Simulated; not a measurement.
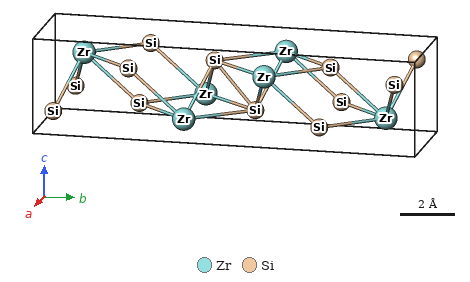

The structure as given in the input (ball-and-stick view of the cell 2 times as large as that of the calculation, set on its symmetry axes, seen slightly off an axis).

## ZrSi₂: single-point calculation

- system: ZrSi₂ (Cmcm, 6 atoms in the cell)
- method: DFT PBEsol, scalar-relativistic, plane waves, PAW, no spin polarisation

It belongs to a series of runs on one base structure; here: bands on a fine mesh, Fermi surface.

**The input**
```yaml
crystal:
  lattice:
    - [1.8448452087, -7.3707571889, 0.0]
    - [1.8448452087, 7.3707571889, 0.0]
    - [0.0, 0.0, 3.6865970163]
  atoms:
    - { symbol: Zr, position: [0.6050842053, 0.3949157947, 0.25] }
    - { symbol: Zr, position: [0.3949157947, 0.6050842053, 0.75] }
    - { symbol: Si, position: [0.9466806096, 0.0533193904, 0.25] }
    - { symbol: Si, position: [0.0533193904, 0.9466806096, 0.75] }
    - { symbol: Si, position: [0.2502099403, 0.7497900597, 0.25] }
    - { symbol: Si, position: [0.7497900597, 0.2502099403, 0.75] }
basis:
  ecutwfc: 420
  ecutrho_ratio: 4
kpoints:
  mp_grid: { grid: [8, 8, 8] }
hamiltonian:
  xc: pbesol
scf:
  occupations: { method: gaussian, width: 0.05 }
output:
  forces: true
  stress: true
  eigenvalues: true
  eigenstates:
    nscf_kmesh: { grid: [12, 12, 12] }
    de_dk: true
    e_range: [-2.5, 2.5]
  write_density: true
  write_potential: true
  elf: true
  volumetric_format: npy
```

Machine: 8 threads of AMD EPYC (Zen 3), 32 GiB of memory available, shared host.

Command:
```bash
dft run input.yaml --threads 8 --pin off --max-ram 15360MiB --backend cpu --events-out ev --progress --plain --runs-dir out
```

**The program's output**
```
basis.fft_grid_basis auto: the FFT boxes are laid along the combinations [[1, 1, 0], [0, 1, 0], [0, 0, 1]] of the cell's own vectors, 3.690, 7.598 and 3.687 Å long. The dense box has 25×54×25 points. Along the cell's own vectors, as sized, it would have 54×54×25, 2.16 times as many. Of the 8 symmetry operations that the crystal satisfies within crystal.symmetry.tolerance (time reversal apart; of a slab, those that keep its plane) the dense box along the cell's own vectors carries 8, and the one as laid loses 4 of those. basis.fft_grid_basis: typed keeps the cell's own vectors: state it where this run's energies or levels are differenced outside the engine with another run's, or held beside a run that keeps those vectors. Those combinations have planes normal to reciprocal vector 3, as the cell's own vectors have. Each planar average written beside output.write_density, output.write_potential has a row for each plane of the box: 25. The volumetric files lie along those combinations, not along the cell's own vectors: a cube or XSF file states them, and fields.json those of NumPy files.
Engine: dft, x86_64-unknown-linux-gnu
Pseudopotentials: kind: paw
Pseudopotential: Zr, paw, valence charge 12, recommended cutoff 420 eV (normal), Zr.paw
Pseudopotential: Si, paw, valence charge 4, recommended cutoff 420 eV (normal), Si.paw
Functional definition: PBEsol
  exchange = pbesol_x
  correlation = pbesol_c
Crystal: 6 atoms, lattice volume = 100.260 Å³
Basis set: ecut = 420 eV, 1959 PW (Γ), FFT grids on a1+a2, a2, a3, exchange–correlation on 50×108×50 points (8 copies of the dense FFT grid, shifted against one another)
Bands: 26, of which v1, the nominal top of the filled ones, is band 20 counted from 1 (19 counted from 0)
Symmetry: 8 space group operations
Space group: Cmcm (ITA 63), of the structure as read, at distance tolerance 4.6e-5 Å
k-points: 105 of 512
Non-local potential: Zr, projectors of the file, l = 0: 3, l = 1: 2, l = 2: 2, l = 3: 2
Non-local potential: Si, projectors of the file, l = 0: 2, l = 1: 2, l = 2: 2
PAW form: soft (Blöchl's): semilocal exchange-correlation on the pseudo side does not see the compensation charge
PAW frozen core: Zr, regenerated for the run's functional, and the local potential with it (the file was generated under x = pbe(κ = 0.804, μ = 0.2195149727645171), c = pbe(β = 0.06672455060314922))
PAW frozen core: Si, regenerated for the run's functional, and the local potential with it (the file was generated under x = pbe(κ = 0.804, μ = 0.2195149727645171), c = pbe(β = 0.06672455060314922))
PAW one-centre angular grid: Zr, 590 points (default); XC on 64 Gauss nodes
PAW one-centre angular grid: Si, 110 points (default); XC on 64 Gauss nodes
Initial density: superposition of atomic densities (neutral atoms: chi_scale 0, normalization atom), corrected by the library's trained network
Initial wavefunctions: pseudopotential atomic-orbital guess
Functional: x = pbesol(κ = 0.804, μ = 0.12345679012345678), c = pbesol(β = 0.046)
SCF iter   1: F=—  HF=-10747.783271 eV  |F-HF|=—  |Δ(HF+E_count)|=         —  Δρ=3.94e-3  dr2=3.07e-2  ethr=1.77e-3  ⟨swp⟩=6.4  Hψ=14033  notcnv=0
preconditioner: auto → Kerker (q_TF=auto, 2.341 Å⁻¹)  [metal: Δε(μ)=0.015 eV  Ē_g=6.591 eV  σ=0.050 eV  W_gap=0.17  n_scr=18 (ndim 8)  ℏωp=18.2 eV  f_vac=0.000  D(μ)=1.63/eV (n_scr^D=6)]
SCF iter   2: F=—  HF=-10747.778879 eV  |F-HF|=—  |Δ(HF+E_count)|=   4.39e-3  Δρ=2.03e-3  dr2=7.09e-3  ethr=7.68e-5  ⟨swp⟩=1.2  Hψ=3605  notcnv=0  defer=4
SCF iter   3: F=—  HF=-10747.777876 eV  |F-HF|=—  |Δ(HF+E_count)|=   1.00e-3  Δρ=4.21e-4  dr2=2.96e-4  ethr=1.77e-5  ⟨swp⟩=2.2  Hψ=3381  notcnv=0  defer=4
SCF iter   4: F=—  HF=-10747.777816 eV  |F-HF|=—  |Δ(HF+E_count)|=   5.98e-5  Δρ=7.51e-5  dr2=1.30e-5  ethr=7.40e-7  ⟨swp⟩=2.3  Hψ=4124  notcnv=0  defer=4
SCF iter   5: F=—  HF=-10747.777801 eV  |F-HF|=—  |Δ(HF+E_count)|=   1.57e-5  Δρ=2.05e-5  dr2=5.68e-7  ethr=3.26e-8  ⟨swp⟩=2.2  Hψ=4178  notcnv=0  defer=4
SCF iter   6: F=—  HF=-10747.777801 eV  |F-HF|=—  |Δ(HF+E_count)|=   4.52e-7  Δρ=2.89e-6  dr2=1.35e-8  ethr=1.42e-9  ⟨swp⟩=2.2  Hψ=3911  notcnv=0  defer=4
SCF iter   7: F=—  HF=-10747.777801 eV  |F-HF|=—  |Δ(HF+E_count)|=   1.50e-9  Δρ=5.62e-7  dr2=4.04e-10  ethr=3.37e-11  ⟨swp⟩=2.3  Hψ=3987  notcnv=0  defer=5
SCF iter   8: F=—  HF=-10747.777801 eV  |F-HF|=—  |Δ(HF+E_count)|=  3.46e-11  Δρ=1.03e-7  dr2=1.80e-11  ethr=1.01e-12  ⟨swp⟩=2.4  Hψ=4182  notcnv=0  defer=5
SCF iter   9: F=-10747.777801 eV  HF=-10747.777801 eV  |F-HF|=0.00e0  |Δ(HF+E_count)|=  1.82e-12  Δρ=2.00e-8  dr2=4.15e-13  ethr=1.00e-12  ⟨swp⟩=9.4  Hψ=12863  notcnv=0
SCF 1 converged in 9 iterations: F = -10747.777801 eV  dr2 = 4.15e-13
  greatest PAW one-centre occupation: 0.996 electrons in one spin orbital (limit 2), on the Zr atom at site 1 (counted from 0), in its partial waves of l = 0
NSCF: frozen V_eff on 301 k-points
SCF converged after 9 iterations
Free energy (F): -10747.777801 eV
Harris-Foulkes:  -10747.777801 eV  (|F-HF|=0.00e0)
Internal energy: -10747.775705 eV  (E = F + TS)
E sigma→0 (E₀):  -10747.776753 eV
Entropy (-TS):   -0.002096 eV (-0.349 meV/atom)
Fermi energy:    12.641556 eV
--- Per-component energies (eV) ---
  E_band       = -125.800782
  E_kinetic    = 835.770189
  E_local      = -1530.239856  (includes V_loc(G=0)·N_el)
  E_nonlocal   = 264.901117
  E_hartree    = 526.148358
  E_xc         = -545.743027
  E_vxc        = -576.100666  (∫ρ·V_xc dr)
  E_paw        = -7795.396162  (= ΣΔE_a)
  E_vpaw       = -172.428337  (= ΣTr[D̂ρ^β])
  E_aug_tail   = 0.000071  (compensation charges beyond the density's cutoff)
  E_ewald      = -2503.674078
  E_core_change = 0.457684  (= ΣΔE_core)
  E_smearing   = -0.002096  (= −TS)
  E_closure    = 0.000000  (closes the sum)
  Σ components = -10747.777801   (vs F -10747.777801, Δ=0.00e0)
--- Forces (eV/Å), atoms counted from 1 ---
  atom   1  Zr     0.00000000    -0.00126747     0.00000000
  atom   2  Zr     0.00000000     0.00126747     0.00000000
  atom   3  Si     0.00000000     0.00444185     0.00000000
  atom   4  Si     0.00000000    -0.00444185     0.00000000
  atom   5  Si     0.00000000     0.01088980     0.00000000
  atom   6  Si     0.00000000    -0.01088980     0.00000000
  max |Σ_I F_I| component: 0.00e0 eV/Å
--- Stress (GPa, compression-positive) ---
       -3.014667       0.000000       0.000000
        0.000000      -3.076495       0.000000
        0.000000       0.000000      -3.096037
  P = ⅓ Tr σ = -3.0624 GPa (-30.624 kbar)
--- Band table (eV; the first three rows and the last of 105) ---
  k-point 0: bands = ["-36.0638", "-36.0510", "-14.3319", "-14.1860", "-14.1632", "-14.1627", "-14.1388", "-14.0990", "0.4497", "2.1714", "4.7203", "8.9527", "9.5168", "9.6447", "9.8628", "10.1517", "10.1966", "10.2433", "10.2510", "12.5125", "13.6911", "13.9472", "13.9802", "14.1774", "14.7247", "14.9738"]
  k-point 1: bands = ["-36.0620", "-36.0501", "-14.3242", "-14.1833", "-14.1825", "-14.1615", "-14.1463", "-14.1254", "0.6358", "2.3034", "4.9077", "7.9502", "8.4095", "9.7592", "9.9652", "10.2285", "10.2419", "10.4316", "10.9761", "12.9235", "13.1609", "13.3592", "13.5815", "14.5396", "14.7967", "15.3657"]
  k-point 2: bands = ["-36.0572", "-36.0482", "-14.3077", "-14.2411", "-14.1839", "-14.1738", "-14.1580", "-14.1577", "1.1805", "2.6982", "5.3144", "6.4594", "6.9527", "9.7562", "10.2044", "10.2114", "10.3159", "10.5877", "11.8902", "12.1018", "12.6333", "13.1600", "14.1365", "14.2674", "15.1370", "15.2326"]
  k-point 104: bands = ["-36.0479", "-36.0479", "-14.3292", "-14.3292", "-14.1931", "-14.1931", "-14.1569", "-14.1569", "3.4732", "3.4732", "3.7891", "3.7891", "8.8047", "8.8047", "9.6253", "9.6253", "10.4199", "10.4199", "11.7234", "11.7234", "12.6635", "12.6635", "14.8783", "14.8783", "15.5934", "15.5934"]
--- Fermi surface from the table of eigenstates, both spin states counted (twice the sheets' area in a run without spin) ---
  How far the three rows differ hints at the mesh's error and does not bound it.
  reading                E - E_F (eV)   area (Å⁻²)  resistivity times mean free path along x, y, z (Ω·m²), under one mean free path over the surface
  by tetrahedra               -0.0076       11.191  2.7377e-15  4.0482e-15  2.0581e-15
  by the states' slopes  not read: the table lacks a row of a band that the level cuts (widen output.eigenstates.e_range, raise output.eigenstates.top_band)
  on every second point        0.0002        7.525  4.3208e-15  4.3358e-15  3.6183e-15
```

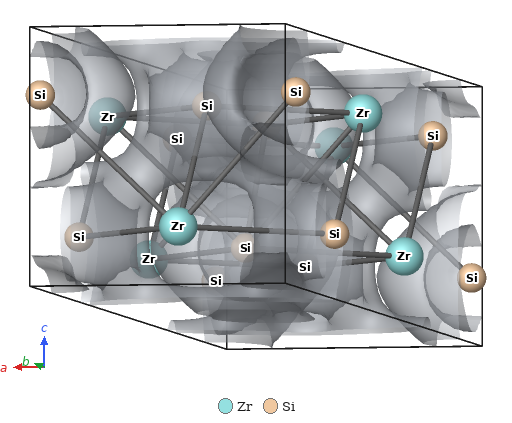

Isosurface of the electron localisation function at 0.65 (grey), seen at an oblique angle. Core shells and regions of very low density are left out. Sticks mark near contacts. The outline is the cell set on symmetry axes. Profiles from the grid: Si–Si (2.42 Å): the ELF peaks at about 0.75 between the atoms, as expected for localised, shared-pair bonding. Zr–Si (2.72 Å): the ELF is about 0.35 at the midpoint; no shared pair; the contact is polar. Core electrons are frozen (PAW), so the fields are smoothed inside the atomic spheres.

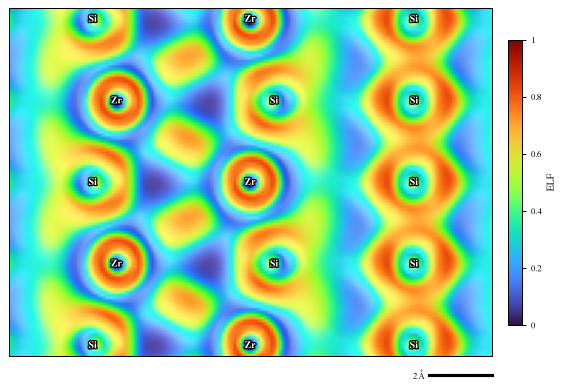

ELF on the (101) plane of the conventional cell. Atoms in the plane: Zr and Si. Zr–Si (2.72 Å): the ELF is about 0.35 at the midpoint; no shared pair; the contact is polar. The strong features right at Zr lie inside the PAW spheres (semicore, d or f shells) and say nothing about bonding.

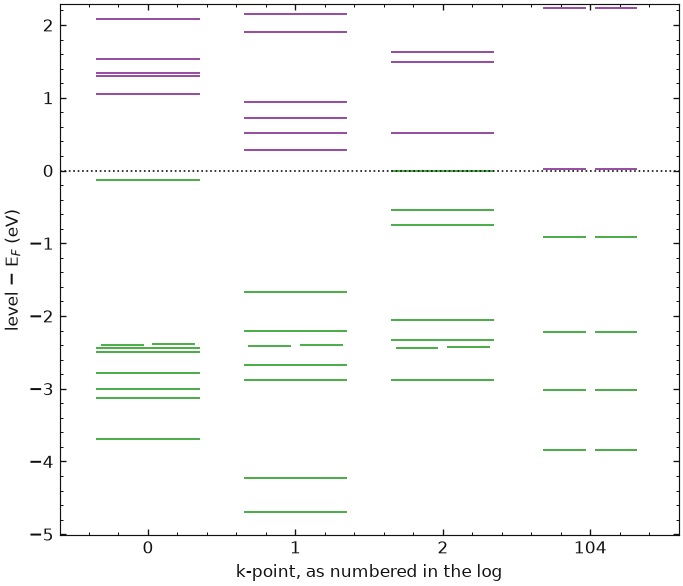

Kohn–Sham levels near the Fermi level (dotted) at the few k-points that the log prints; levels within 0.02 eV of each other stand side by side. The system is metallic on the full mesh.

**Key numbers**

- outcome: converged
- space group (tolerance 0.01 Å): Cmcm (63)
- electrons treated: 40
- free energy: −10747.7778 eV
- Fermi energy: 12.642 eV
- gap on the k-point mesh: none (metallic)
- pressure: −3.06 GPa
- largest force (length of the vector): 0.011 eV/Å
- wall time: 5.5 s (CPU time 39 s)
- peak memory: 0.84 GiB
